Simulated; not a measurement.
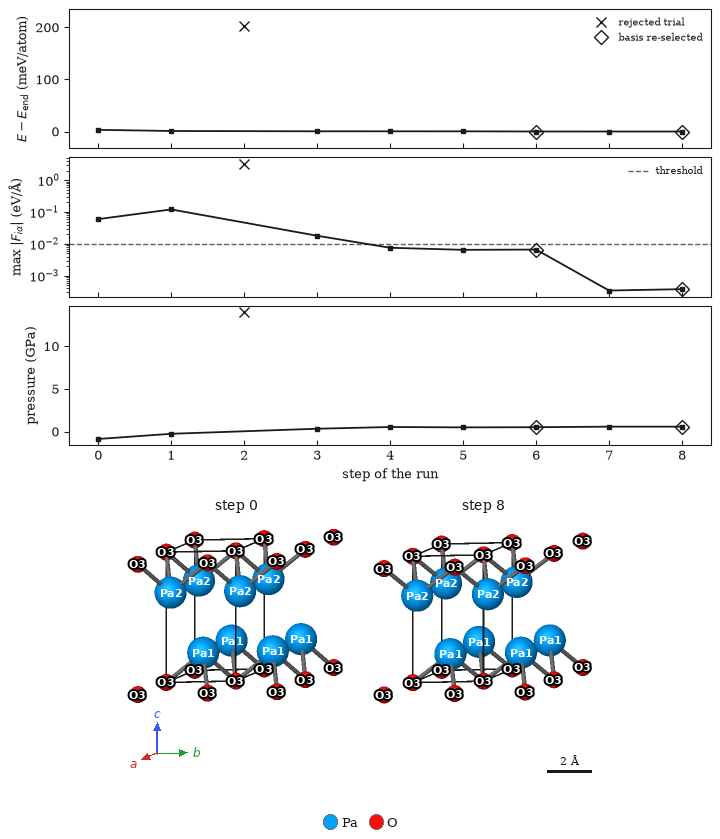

First and last geometry of a relaxation of a crystal of Pa₂O (built on the antiCdI2 type), with the history of the run. Style: ball-and-stick. Shown: the cell of the calculation, repeated 2 × 2 × 1 with one cell outlined, slightly off an axis.

Level of theory: DFT LDA, scalar-relativistic, plane waves, PAW. (plane-wave cutoff 420 eV; k-point mesh 12 × 12 × 6; occupations gaussian; smearing width 0.05 eV; collinear spin; cell relaxed at fixed volume; force threshold 0.01 eV/Å; at most 40 steps)

> Read the history and describe the run.

It converged. After 5 accepted moves (8 points after the start) the energy has fallen by 3.2 meV per atom. The largest force component goes from 0.06 to 0.00038 eV/Å. Pressure: −0.86 GPa at the start and 0.58 GPa at the end. The line search rejected the trial step at point 2 of the run. The SCF was repeated twice at an unchanged geometry on a basis and grid sized afresh for the cell, which shifted the energy by 0.3 meV per atom at most. The largest moves relative to the cell, 0.010 Å, are those of Pa1 and Pa2. Pa2 goes along +c. O stays in place. The drawn cell changes at constant volume: a = b 3.226 → 3.276 Å (+1.5 %), c 6.121 → 5.936 Å (−3.0 %). Near-neighbour distances that change, for instance: Pa1–Pa2 3.607 → 3.526 Å, Pa1–Pa1 3.226 → 3.276 Å, Pa1–Pa2 (another image) 3.559 → 3.513 Å, Pa1–O3 2.420 → 2.407 Å. Among the angles between lasting bonds that change: O3–Pa1–O3 83.6° → 85.8°, Pa1–O3–Pa1 83.6° → 85.8°, Pa1–O3–Pa2 96.4° → 94.2°. The space group stays P-3m1 (No. 164). The program noted that the starting moments weren't kept. The run took of the order of 5 core-minutes on a shared host.
